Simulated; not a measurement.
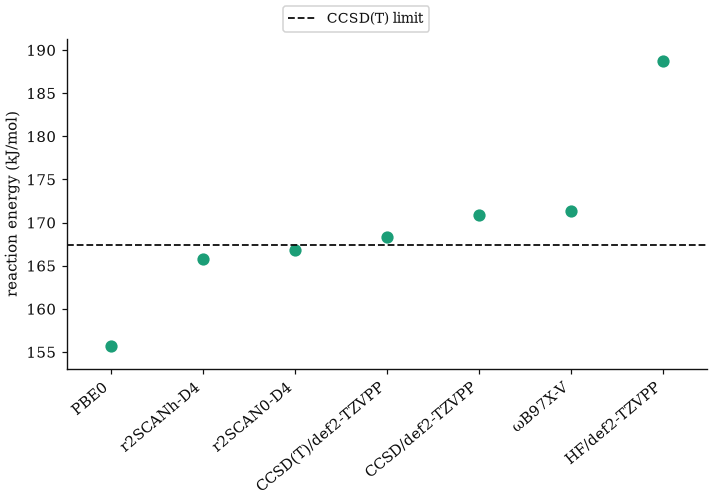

Electronic reaction energy of Al₂H₄O ([OH][AlH][AlH2]) + CH₅B (BC) → CH₇Al₂B (C[BH][AlH][AlH2]) + H₂O (O) (SMILES in brackets) at several levels (functionals in def2-TZVPP unless a basis is named), isolated molecules at PBE0-D4 triple-zeta geometries, minima by their frequencies, no zero-point or thermal terms. The line is frozen-core CCSD(T) at the basis limit (MP2 extrapolated from triple and quadruple zeta, plus CCSD(T) less MP2 in a smaller set). No dispersion term is added to PBE0. The distance of CCSD(T)/def2-TZVPP and CCSD/def2-TZVPP to the limit includes basis error.

What do zero-point energy and temperature add?

Answer. Zero-point change −0.2 kJ/mol; at 298.15 K and 1 bar the CCSD(T) limit plus thermal terms gives an enthalpy of reaction of 170.8 and a free energy of 171.3 kJ/mol (harmonic PBE0-D4 modes, ideal gas).

What range do the values span, the line included?

Answer. From 155.6 kJ/mol (PBE0) to 188.7 kJ/mol (HF/def2-TZVPP).

Caveats: one conformer of each flexible molecule.
